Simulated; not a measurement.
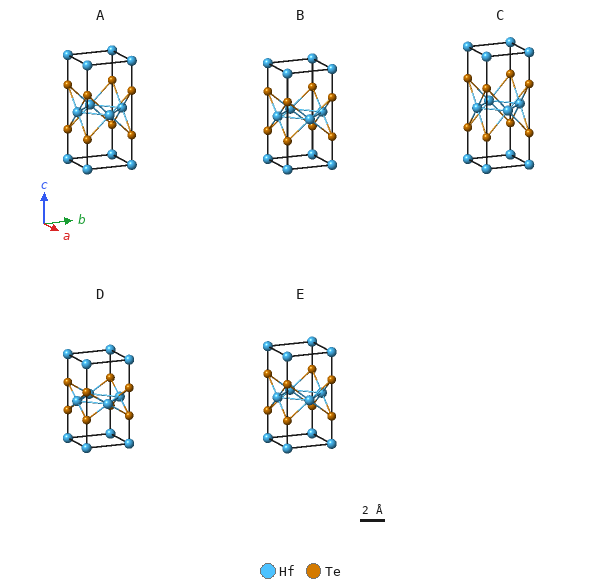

5 geometries from one relaxation of crystalline Hf3Te2 (a generated structure, set up in P4/mmm) (coarse preliminary run), in shuffled order. A ball-and-stick model of the cell of the calculation, seen slightly off an axis.

Method: DFT PBE, scalar-relativistic, plane waves, PAW. Settings: plane-wave cutoff 420 eV; k-point mesh 4 × 4 × 2; occupations gaussian; smearing width 0.1 eV; no spin polarisation; cell and atoms relaxed; force threshold 0.04 eV/Å; at most 70 steps.

Put them in the order of the run, from the start to the converged end.

Answer. D, E, B, A, C. They are steps 0, 2, 3, 5, 12, at +3140 meV per atom, +835 meV per atom, +473 meV per atom, +141 meV per atom relative to the last. The largest moves relative to the cell, 0.53 Å, are those of Te atoms. Hf stays in place. Cell: a = b 4.038 → 4.039 Å (0.0 %), c 7.498 → 10.038 Å (+33.9 %). Volume +34.0 %. Some distances before and after: Te–Te 2.490 → 4.385 Å, Hf–Te 2.372 → 2.981 Å, Hf–Te 2.504 → 2.827 Å. Bonds break, among them: Te–Te (2.49 → 4.38 Å). Bond angles that change, for instance: Hf–Te–Hf 116.7° → 85.3°, Hf–Te–Hf 74.0° → 57.3°, Hf–Te–Hf 121.7° → 137.3°. The space group stays P4/mmm (No. 123). The energy falls by 3140 meV per atom in 10 accepted moves (12 points after the start). Largest force component: 17 eV/Å at the start, 0.018 eV/Å at the end. The pressure goes from 73.52 to −0.08 GPa. At 2 points the geometry stayed and the basis and grid were re-selected for the new cell (energy shift of 61.9 meV per atom at most each time). Cost: 110 s on 1 thread of Arm Neoverse V1, with other jobs on the host, peak memory 0.47 GiB.

Limits of the set-up: the k-point mesh is coarse for a cell with partly filled bands.
